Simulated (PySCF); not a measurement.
```xyz
12
charge 0, multiplicity 1
C    -0.3594    1.5011   -0.5767
C    -0.1191    1.6376    0.8801
Se    0.4738   -0.0353    1.7305
C     2.0683   -0.0954    0.4846
F     1.6002   -0.8929   -0.4674
H    -1.2186    2.1571   -1.0170
H    -0.5390    0.4826   -0.9407
H     0.6420    1.8453   -1.0337
H     0.7068    2.3875    1.1722
H    -1.0416    1.7055    1.5050
H     2.8674   -0.5517    1.1186
H     2.2765    0.9000    0.0839
```

Geometry: a frame of a GFN2-xTB molecular-dynamics simulation, not a minimum.

Describe the molecule in this file.

Formula C3H7FSe. SMILES: `CC[Se]CF`. It has no ring. Among its groups: C–F bond. Coordination, clear cases only: 2 C tetrahedral; 1 Se bent.

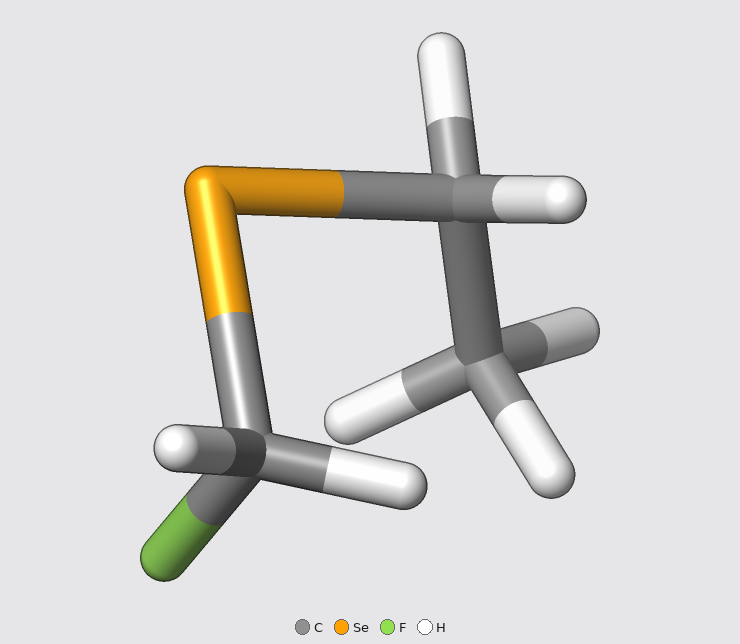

Cost: the PBE0/pcSseg-1 NMR shielding run behind this (12 atoms in its input) took 35 s of wall time on one thread (processor not recorded).
